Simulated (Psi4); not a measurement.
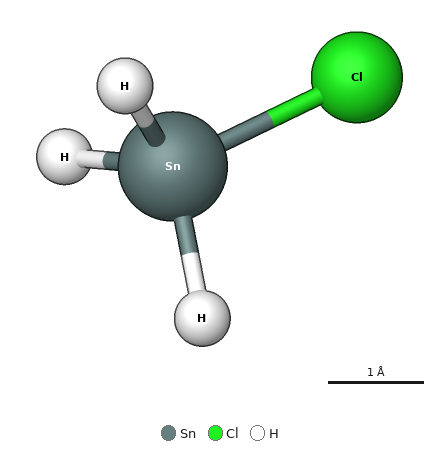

Fig. 1: The input geometry (ball-and-stick view, seen at a tilt). Sticks mark near contacts. Bond lengths as drawn: Cl–Sn 2.28 Å and H–Sn 1.67 Å.

**Property calculation of SnH3Cl**

System: SnH3Cl, SMILES [H][Sn]([H])([H])[Cl].
Method: revPBE/def2-QZVP, RKS (Psi4 1.11).

The run did not end well. The geometry comes from this level: GFN2-xTB.

Input (input.dat)
```
memory 1600 MB

molecule mol {
  0 1
  Sn
  Cl 1 R2
  H 1 R3 2 A3
  H 1 R4 3 A4 2 D4
  H 1 R5 3 A5 4 D5

  R2 = 2.280698
  R3 = 1.673669
  A3 = 108.26415
  R4 = 1.674112
  A4 = 110.72473
  D4 = 118.36544
  R5 = 1.673776
  A5 = 110.75879
  D5 = 123.16274
}

set {
  scf_type      df
  d_convergence 0.001
  diis          false
  maxiter       50
}

e, wfn = energy('revpbe/def2-QZVP', return_wfn=True)
oeprop(wfn, 'MULTIPOLE(3)', 'ESP_AT_NUCLEI', title='REVPBE')
```

Run as:
```bash
psi4 -i input.dat -o output.dat -n 1
```

What the program printed
```
Psi4 1.11 release

   => Loading Basis Set <=

    Name: DEF2-QZVP
    Role: ORBITAL
    Keyword: BASIS

    !!!  WARNING: ECP capability is in beta. Please check occupations closely.  !!!

         ---------------------------------------------------------
                                   SCF
                              RKS Reference
                        1 Threads,   1525 MiB Core
         ---------------------------------------------------------

  ==> Geometry <==

    Molecular point group: c1
    Full point group: C1

    Geometry (in Angstrom), charge = 0, multiplicity = 1:

       Center              X                  Y                   Z               Mass
    ------------   -----------------  -----------------  -----------------  -----------------
         SN           0.000012571493     0.000022742161    -0.495097754632   119.902201630000
         CL           0.000012571493     0.000022742161     1.785600245368    34.968852682000
         H            0.000012571493     1.589375238622    -1.019622838450     1.007825032230
         H           -1.377774741914    -0.795698788159    -1.015847554196     1.007825032230
         H            1.375830326858    -0.797171206319    -1.017719425350     1.007825032230

  Running in c1 symmetry.

  Rotational constants: A =      2.20498  B =      0.11403  C =      0.11403 [cm^-1]
  Rotational constants: A =  66103.53480  B =   3418.49618  C =   3418.41052 [MHz]
  Nuclear repulsion =  116.592667524952986

  Charge       = 0
  Multiplicity = 1
  Electrons    = 42
  Nalpha       = 21
  Nbeta        = 21

  ==> Algorithm <==

  SCF Algorithm Type is DF.
  DIIS disabled.
  MOM disabled.
  Fractional occupation disabled.
  Guess Type is SAD.
  Energy threshold   = 1.00e-06
  Density threshold  = 1.00e-03
  Integral threshold = 1.00e-12

  ==> Primary Basis <==

  Basis Set: DEF2-QZVP
    Blend: DEF2-QZVP
    Number of shells: 74
    Number of basis functions: 242
    Number of Cartesian functions: 295
    Spherical Harmonics?: true
    Max angular momentum: 4

  Core potential: DEF2-QZVP
    Number of shells: 4
    Number of ECP primitives: 18
    Number of ECP core electrons: 28
    Max angular momentum: 3

  ==> DFT Potential <==

   => LibXC <=

    Version 7.1.2

   => Composite Functional: REVPBE <=

    revPBE GGA Exchange-Correlation Functional

    Deriv               =              1
    GGA                 =           TRUE
    Meta                =          FALSE

    Exchange Hybrid     =          FALSE
    MP2 Hybrid          =          FALSE

   => Exchange Functionals <=

    1.0000   XC_GGA_X_PBE_R

   => Correlation Functionals <=

    1.0000     XC_GGA_C_PBE

   => LibXC Density Thresholds  <==

    XC_GGA_C_PBE:  1.00E-12
    XC_GGA_X_PBE_R:  1.00E-15

   => Molecular Quadrature <=

    Radial Scheme          =       TREUTLER
    Pruning Scheme         =           NONE
    Nuclear Scheme         =       TREUTLER

    Blocking Scheme        =         OCTREE
    BS radius alpha        =              1
    Pruning alpha          =              1
    Radial Points          =             75
    Spherical Points       =            302
    Total Points           =         109450
    Total Blocks           =            895
    Max Points             =            256
    Max Functions          =            240
    Weights Tolerance      =       1.00E-15

   => Loading Basis Set <=

    Name: (DEF2-QZVP AUX)
    Role: JKFIT
    Keyword: DF_BASIS_SCF

  ==> Integral Setup <==

  DFHelper Memory: AOs need 0.185 GiB; user supplied 0.561 GiB.
  SCF_SUBTYPE=INCORE selected. In-core MEM_DF algorithm will be used.
  Using in-core AOs.

  ==> MemDFJK: Density-Fitted J/K Matrices <==

    J tasked:                   Yes
    K tasked:                    No
    wK tasked:                   No
    Memory [MiB]:               574
    Algorithm:                 Core
    Schwarz Cutoff:           1E-12
    Mask sparsity (%):       3.3946
    Fitting Condition:        1E-10

   => Auxiliary Basis Set <=

  Basis Set: (DEF2-QZVP AUX)
    Blend: DEF2-UNIVERSAL-JKFIT
    Number of shells: 102
    Number of basis functions: 400
    Number of Cartesian functions: 524
    Spherical Harmonics?: true
    Max angular momentum: 5

  Cached 100.0% of DFT collocation blocks in 0.557 [GiB].

  Minimum eigenvalue in the overlap matrix is 2.6819085487E-04.
  Reciprocal condition number of the overlap matrix is 3.9437865434E-05.
    Using symmetric orthogonalization.

  ==> Pre-Iterations <==

  SCF Guess: Superposition of Atomic Densities via on-the-fly atomic UHF (no occupation information).

   -------------------------
    Irrep   Nso     Nmo
   -------------------------
     A        242     242
   -------------------------
    Total     242     242
   -------------------------

  ==> Iterations <==

                           Total Energy        Delta E     RMS |[F,P]|

   @DF-RKS iter SAD:  -675.21201898461834   -6.75212e+02   0.00000e+00
   @DF-RKS iter   1:  -675.90250295836984   -6.90484e-01   3.83779e-03 ADIIS
   @DF-RKS iter   2:  -675.58304164621188    3.19461e-01   5.65819e-03 ADIIS
   @DF-RKS iter   3:  -676.30220433271199   -7.19163e-01   5.34116e-04 ADIIS
   @DF-RKS iter   4:  -676.29991961481642    2.28472e-03   6.37511e-04 ADIIS
   @DF-RKS iter   5:  -676.30913089233684   -9.21128e-03   1.92072e-04 ADIIS
   @DF-RKS iter   6:  -676.30772615484170    1.40474e-03   2.96787e-04 ADIIS
   @DF-RKS iter   7:  -676.30990382179516   -2.17767e-03   2.75230e-05
   @DF-RKS iter   8:  -676.30985337741197    5.04444e-05   4.97672e-05
   @DF-RKS iter   9:  -676.30970470115653    1.48676e-04   8.69097e-05
   @DF-RKS iter  10:  -676.30925107380983    4.53627e-04   1.51344e-04 ADIIS
   @DF-RKS iter  11:  -676.30989002521210   -6.38951e-04   3.70398e-05
   @DF-RKS iter  12:  -676.30980808116908    8.19440e-05   6.47972e-05
   @DF-RKS iter  13:  -676.30957067618158    2.37405e-04   1.11413e-04 ADIIS
   @DF-RKS iter  14:  -676.30992704510436   -3.56369e-04   1.20850e-05
   @DF-RKS iter  15:  -676.30991829351501    8.75159e-06   2.12829e-05
   @DF-RKS iter  16:  -676.30989255226382    2.57413e-05   3.67517e-05
   @DF-RKS iter  17:  -676.30981554556274    7.70067e-05   6.33876e-05
   @DF-RKS iter  18:  -676.30959235164516    2.23194e-04   1.08522e-04 ADIIS
   @DF-RKS iter  19:  -676.30992884624948   -3.36495e-04   9.75085e-06
   @DF-RKS iter  20:  -676.30992359311051    5.25314e-06   1.67022e-05
   @DF-RKS iter  21:  -676.30990799023289    1.56029e-05   2.86802e-05
   @DF-RKS iter  22:  -676.30986227501523    4.57152e-05   4.91439e-05
   @DF-RKS iter  23:  -676.30972500193593    1.37273e-04   8.46551e-05
   @DF-RKS iter  24:  -676.30932974435177    3.95258e-04   1.44659e-04 ADIIS
   @DF-RKS iter  25:  -676.30991307398051   -5.83330e-04   2.53219e-05
   @DF-RKS iter  26:  -676.30987715566562    3.59183e-05   4.33971e-05
   @DF-RKS iter  27:  -676.30976940624578    1.07749e-04   7.47845e-05
   @DF-RKS iter  28:  -676.30945825332253    3.11153e-04   1.27947e-04 ADIIS
   @DF-RKS iter  29:  -676.30991031882115   -4.52065e-04   2.71192e-05
   @DF-RKS iter  30:  -676.30986905842951    4.12604e-05   4.64860e-05
   @DF-RKS iter  31:  -676.30974514536786    1.23913e-04   8.01381e-05
   @DF-RKS iter  32:  -676.30938795595978    3.57189e-04   1.37073e-04 ADIIS
   @DF-RKS iter  33:  -676.30989296603138   -5.05010e-04   3.65355e-05
   @DF-RKS iter  34:  -676.30981815946586    7.48066e-05   6.25940e-05
   @DF-RKS iter  35:  -676.30959229842733    2.25861e-04   1.08033e-04 ADIIS
   @DF-RKS iter  36:  -676.30992333724635   -3.31039e-04   1.68875e-05
   @DF-RKS iter  37:  -676.30990733920908    1.59980e-05   2.89335e-05
   @DF-RKS iter  38:  -676.30985956510426    4.77741e-05   4.98093e-05
   @DF-RKS iter  39:  -676.30972049392960    1.39071e-04   8.53592e-05
   @DF-RKS iter  40:  -676.30929743646425    4.23057e-04   1.47596e-04 ADIIS
   @DF-RKS iter  41:  -676.30991003945587   -6.12603e-04   2.71523e-05
   @DF-RKS iter  42:  -676.30986760541043    4.24340e-05   4.68530e-05
   @DF-RKS iter  43:  -676.30974397658292    1.23629e-04   8.03680e-05
   @DF-RKS iter  44:  -676.30936841285245    3.75564e-04   1.38972e-04 ADIIS
   @DF-RKS iter  45:  -676.30984845070225   -4.80038e-04   5.34447e-05
   @DF-RKS iter  46:  -676.30968330015980    1.65151e-04   9.23052e-05
   @DF-RKS iter  47:  -676.30920925021815    4.74050e-04   1.57834e-04 ADIIS
   @DF-RKS iter  48:  -676.30991976796292   -7.10518e-04   2.00437e-05
   @DF-RKS iter  49:  -676.30989657539919    2.31926e-05   3.46192e-05
   @DF-RKS iter  50:  -676.30982873681842    6.78386e-05   5.94548e-05

PsiException: Could not converge SCF iterations in 50 iterations.

  Failed to converge.

psi4.driver.p4util.exceptions.SCFConvergenceError: Could not converge SCF iterations in 50 iterations.

Printing out the relevant lines from the Psithon --> Python processed input file:
    core.IO.set_default_namespace("mol")
    core.set_global_option("SCF_TYPE", "df")
    core.set_global_option("D_CONVERGENCE", 0.001)
    core.set_global_option("DIIS", "false")
    core.set_global_option("MAXITER", 50)
--> e, wfn = energy('revpbe/def2-QZVP', return_wfn=True)
    oeprop(wfn, 'MULTIPOLE(3)', 'ESP_AT_NUCLEI', title='REVPBE')

!------------------------------------------------------!
!                                                      !
!  Could not converge SCF iterations in 50 iterations. !
!                                                      !
!------------------------------------------------------!

    Psi4 run time: 0:00:52.75
```

What the run reported

| quantity | value |
| --- | --- |
| outcome | not converged |
| hardware | 1 thread of Intel Xeon @ 2.50GHz (Skylake/Cascade Lake), 12 GiB of memory available, shared host |
| wall time | 54 s |
| peak memory | 0.99 GiB |

What went wrong

Settings chosen away from the usual ones: d_convergence set to 0.001; diis set to false. The run did not converge: “Could not converge SCF iterations in 50 iterations.” Its last values are not results.
